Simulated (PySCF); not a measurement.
## Single-point calculation, with input and output: AlHOF

The run: single-point calculation of AlHOF, multiplicity 2. Method and program: CISD/6-311G, UHF, sfX2C (PySCF 2.14.0).

The geometry comes from this level: PBE0-D4/def2-TZVP.

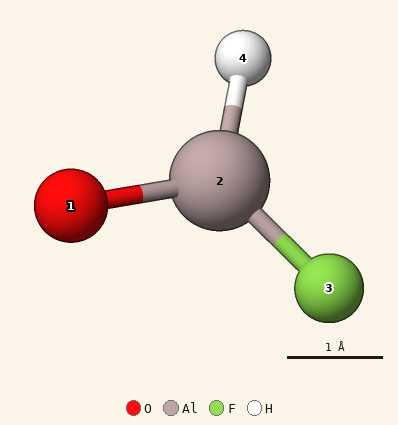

*The input geometry (ball-and-stick view, seen at a tilt; atoms are numbered from 1 in the order of the input). Sticks mark near contacts.*

Bond lengths as drawn: Al–F 1.64 Å, Al–H 1.56 Å and Al–O 1.73 Å.

### The input (calc.py)
```python
from pyscf import gto, scf, ci

mol = gto.M(
    atom='start.xyz',
    max_memory=1860,
    basis='6-311g',
    spin=1,
    charge=0,
    verbose=3,
)

mf = scf.UHF(mol)
mf = mf.x2c()
mf.max_cycle = 100
mf = mf.newton()
mf.kernel()

cisd = ci.CISD(mf, frozen=7)
cisd.kernel()
e_final = cisd.e_tot
print('E = %.10f Eh' % e_final)
```

### File start.xyz
```
4
AlFHO
O     -0.128300    -1.061600     1.299400
Al     0.038200     0.026100    -0.037000
F     -1.126500    -0.010300    -1.192200
H      1.272100     0.985600    -0.090400
```

Run on 1 thread of Intel Xeon (Sapphire Rapids), 176 GiB of memory available, shared host.

Launch command:
```bash
OMP_NUM_THREADS=1 python calc.py
```

### Log
```
WARN: HOMO -0.401622573255374 >= LUMO -0.401622573255374

converged SCF energy = -417.394124931353  <S^2> = 0.75536902  2S+1 = 2.0053618
E(UCISD) = -417.6544488155719  E_corr = -0.2603238842188796
E = -417.6544488156 Eh
```

### Summary

- outcome: converged
- total energy: −417.654449 hartree
- SCF energy: −417.394125 hartree
- correlation energy: −0.260324 hartree
- basis functions: 50
- ⟨S²⟩: 0.755
- wall time: 2.6 s
- peak memory: 0.25 GiB
